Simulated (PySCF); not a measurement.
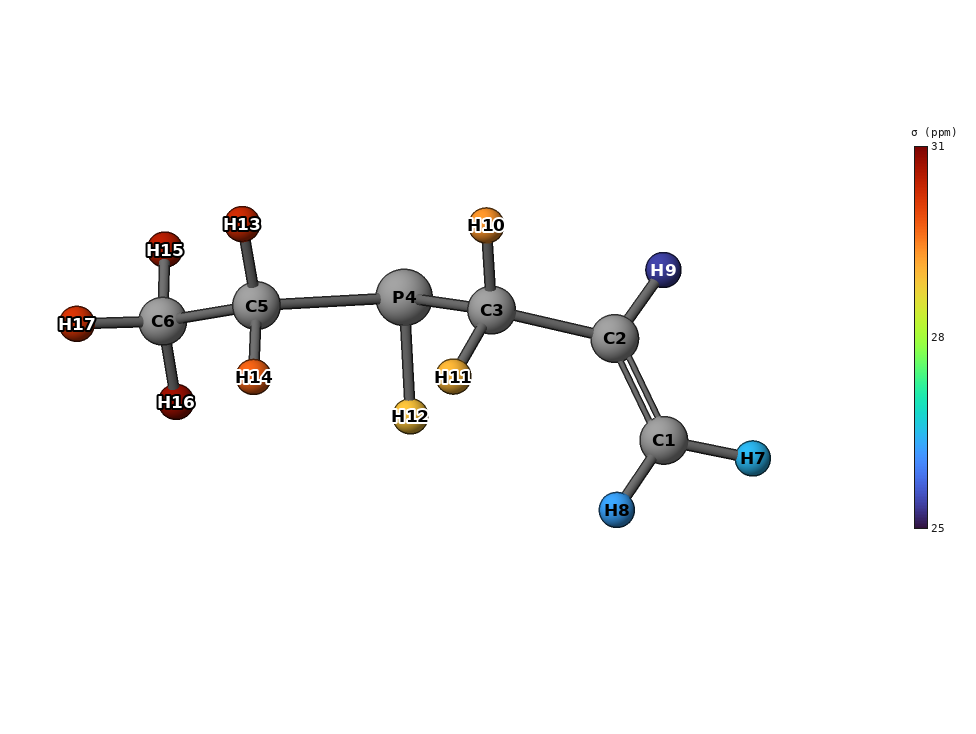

Atoms are coloured by their isotropic NMR shieldings (H only, the others grey). The computed structure is the end point of a GFN2-xTB optimisation. No frequency run is at hand to confirm it as a minimum. Level of theory: GIAO PBE0/pcSseg-1 NMR shielding, non-relativistic, gas phase (PySCF 2.14.0).

Give the isotropic NMR shieldings of the H atoms atom by atom.

```tsv
atom	σ (ppm)
H7	26.46
H8	26.28
H9	25.42
H10	29.31
H11	29.04
H12	28.92
H13	30.31
H14	29.71
H15	30.50
H16	30.74
H17	30.20
```

The geometry is semi-empirical. Around P such bond lengths and angles can be off by a tenth of an ångström or more and by several degrees, and values that hang on the shape move with them.

Cost: the PBE0/pcSseg-1 NMR shielding run behind this (17 atoms in its input) took 47 s of wall time on one thread (processor not recorded).
